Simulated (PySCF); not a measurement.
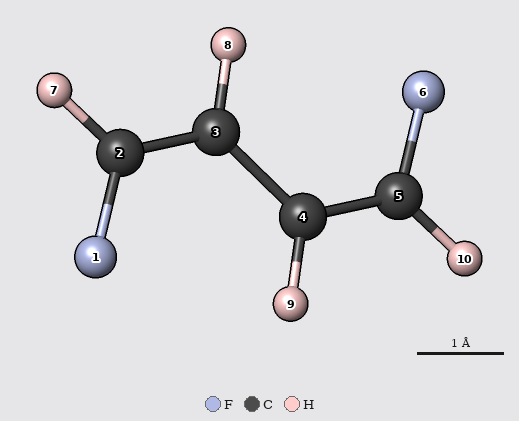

Figure 1. The input geometry (ball-and-stick view, seen at a tilt; atoms are numbered from 1 in the order of the input). Bond lengths as drawn: C–C 1.33 to 1.44 Å, C–F 1.34 Å and C–H 1.08 Å.

**Single-point calculation, with input and output: C4H4F2 (charge +1)**

C4H4F2, charge +1, multiplicity 2, computed with RPA (SVWN5)/STO-3G, UKS (PySCF 2.14.0).

The geometry is that of the parent species in another charge or spin state. The geometry comes from this level: PBE0-D4/def2-TZVP.

## Input file (input.py)
```python
from pyscf import gto, dft
from pyscf.gw.urpa import URPA

molecule = gto.M(
    atom=[
    ('F', (1.945000, -1.258400, 0.915000)),
    ('C', (1.434900, -0.040700, 1.126000)),
    ('C', (0.352300, 0.391600, 0.491200)),
    ('C', (-0.387200, -0.379400, -0.478600)),
    ('C', (-1.469900, 0.052700, -1.113300)),
    ('F', (-1.980000, 1.270500, -0.902300)),
    ('H', (2.000700, 0.524600, 1.855700)),
    ('H', (0.016000, 1.393000, 0.730000)),
    ('H', (-0.050800, -1.380800, -0.717500)),
    ('H', (-2.035800, -0.512500, -1.842800)),
],
    spin=1,
    verbose=3,
    charge=1,
    basis='sto-3g',
    max_memory=1860,
)

ks = dft.UKS(molecule)
ks.xc = 'svwn'
ks.conv_tol = 1e-10
ks.grids.level = 4
ks.kernel()
if not ks.converged:
    ks = ks.newton().run(ks.mo_coeff, ks.mo_occ)

rpa = URPA(ks, frozen=6)
rpa.kernel()
e_exx = ks.to_hf().energy_tot(ks.make_rdm1())
e_final = e_exx + rpa.e_corr
print('E = %.10f Eh' % e_final)
```

Machine: 1 thread of Arm Neoverse V2, 24 GiB of memory available, shared host.

Launched with:
```bash
OMP_NUM_THREADS=1 python input.py
```

## Output
```
WARN: HOMO -0.231396817528419 >= LUMO -0.231396817528419

converged SCF energy = -346.705977124566  <S^2> = 0.75036663  2S+1 = 2.0003666
E(URPA) = -348.213447773399  E_corr = -0.543256918426965  E_hf = -347.670190854972
E = -348.2072168043 Eh
```

## Results in brief

```json
{"quantity": "outcome", "value": "converged"}
{"quantity": "total energy", "value": "−348.207217 hartree"}
{"quantity": "SCF energy", "value": "−346.705977 hartree"}
{"quantity": "correlation energy", "value": "−0.543257 hartree"}
{"quantity": "basis functions", "value": "34"}
{"quantity": "⟨S²⟩", "value": "0.750"}
{"quantity": "wall time", "value": "6.3 s"}
{"quantity": "peak memory", "value": "0.17 GiB"}
```

## Notes

The record of the run, not the program, notes: dipole of an ion depends on the origin.
